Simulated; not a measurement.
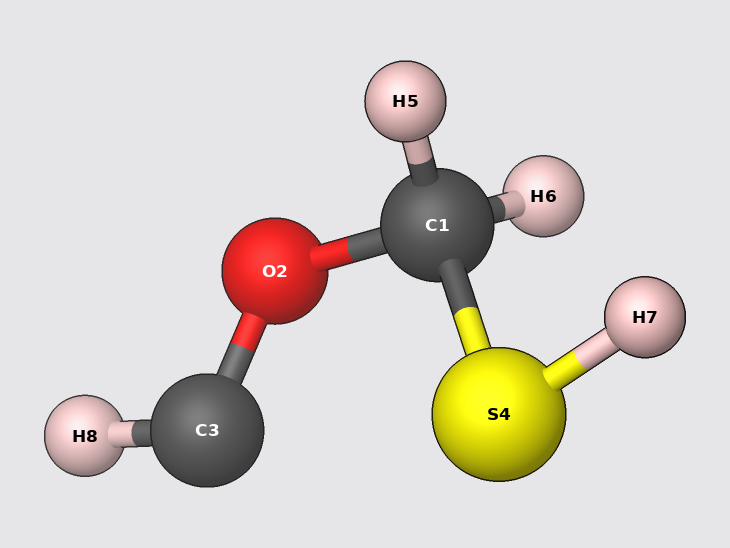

Atoms carry their numbers in the input. The computed structure is the end point of a PBE0-D4/def2-TZVP optimisation. No frequency run is at hand to confirm it as a minimum.

Give the bond lengths.

```csv
bond,length (Å)
C1–O2,1.433
C1–S4,1.809
C1–H5,1.090
C1–H6,1.090
O2–C3,1.285
C3–H8,1.113
S4–H7,1.355
```

Run time: a run of the PBE0-D4/def2-TZVP calculation behind this (8 atoms in its input) took 26 s of wall time on 2 threads of Arm Neoverse V2. The host was shared, and the program was a development build.
